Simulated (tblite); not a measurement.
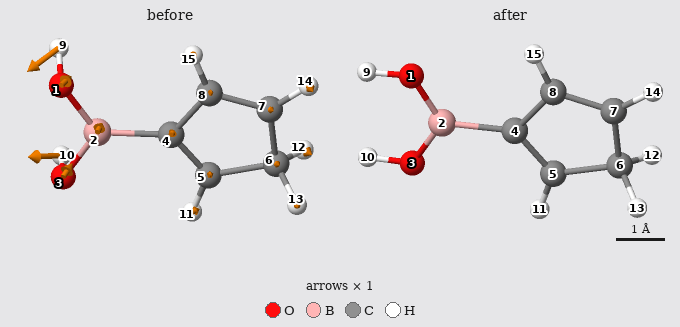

The structure of C$_{5}$H$_{7}$BO$_{2}$ before (left) and after (right) a relaxation, at one scale. The orange arrows give the displacements, at their true length.

The picture is a ball-and-stick view, seen from a free direction.

The calculation used GFN2-xTB geometry optimisation, gas phase in tblite. 

Summarise the run.

The atom that moves furthest after the best rigid fit is H10 (0.90 Å). By element the largest moves are H 0.90 Å, O 0.43 Å, B 0.32 Å, C 0.17 Å. Near-neighbour distances that change, for instance: B2–O3 1.477 → 1.360 Å, O1–B2 1.460 → 1.359 Å, O1–H9 0.991 → 0.958 Å, C6–H12 1.114 → 1.092 Å. Bond angles that change, for instance: B2–O1–H9 104.8° → 117.0°, H12–C6–H13 111.3° → 106.9°, C4–C8–H15 126.9° → 122.6°. Groups turn about B2–O3 by about 90°, O1–B2 by about 90°. The energy falls by 132.0 kJ/mol in 65 geometry steps.

The GFN2-xTB geometry optimisation behind this (15 atoms in its input) took 1.1 s on one thread of Intel Xeon at 2.5 GHz, with a peak memory of 0.18 GiB. The host was shared with other jobs, which can slow a run.
